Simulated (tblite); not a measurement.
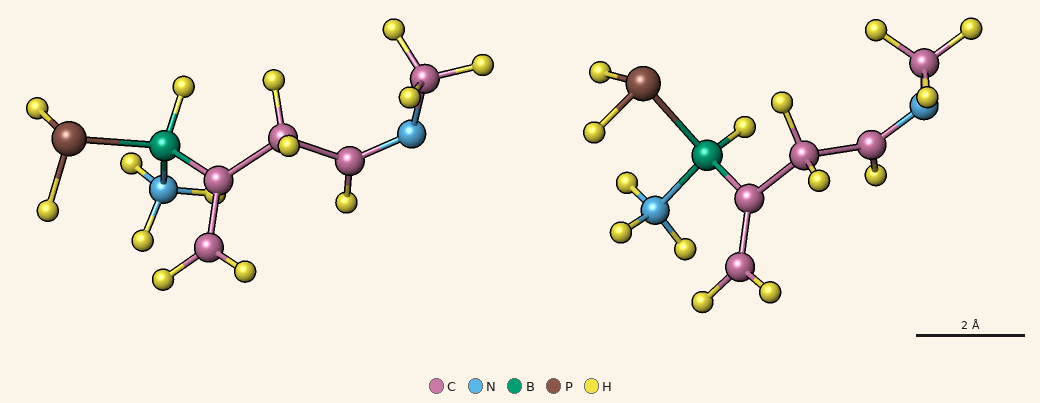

Two geometries of C₅H₁₄BN₂P, drawn at one scale. One is the start of a relaxation, the other its converged end. The picture is a ball-and-stick view, seen at a tilt.

All numbers below come from GFN2-xTB geometry optimisation, gas phase in tblite. 

Which of the two is the end point?

The right one is the relaxed one. The energy falls by 11.0 kcal/mol in 203 geometry steps. The atom that moves furthest after the best rigid fit is an H atom (1.66 Å). By element the largest moves are H 1.66 Å, P 1.46 Å, N 0.68 Å, C 0.55 Å, B 0.55 Å. Some distances before and after: B–N 1.531 → 1.631 Å, H–P 1.460 → 1.395 Å, H–P 1.440 → 1.396 Å, B–P 1.951 → 1.984 Å. Bond angles that change, for instance: C–C–B 120.2° → 114.4°, C–C–N 122.1° → 127.6°, C–C–B 121.4° → 126.6°. Among other motions, groups turn about B–C by about 55°, C–C by about 25°.

The GFN2-xTB geometry optimisation behind this (23 atoms in its input) needed 3.3 s of wall time on one thread of Arm Neoverse N1, with a peak memory of 0.19 GiB. The host was shared, so the time is rough.
